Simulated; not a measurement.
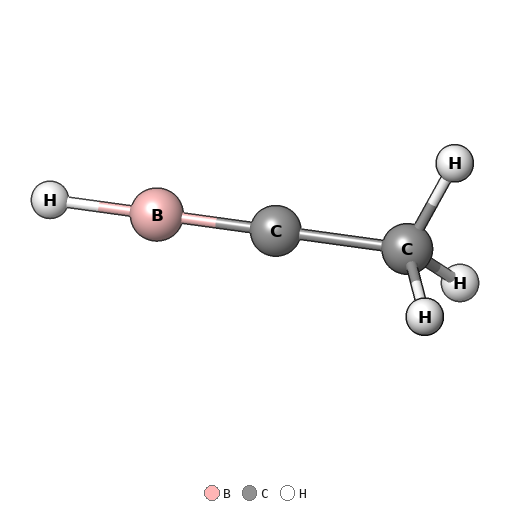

Charge −1, singlet. The geometry was computed by an optimisation with PBE0-D4/def2-TZVPD. No frequency run is at hand to confirm it as a minimum. Level of theory: RKS PBE0-D4/def2-TZVPPD.

Q: Estimate the dispersion correction.

A: −9.2 kJ/mol.

The PBE0-D4/def2-TZVPPD run behind this (7 atoms in its input) took 3.1 s of wall time on 2 threads of Arm Neoverse N1. The host was shared with other jobs. The program was a development build.
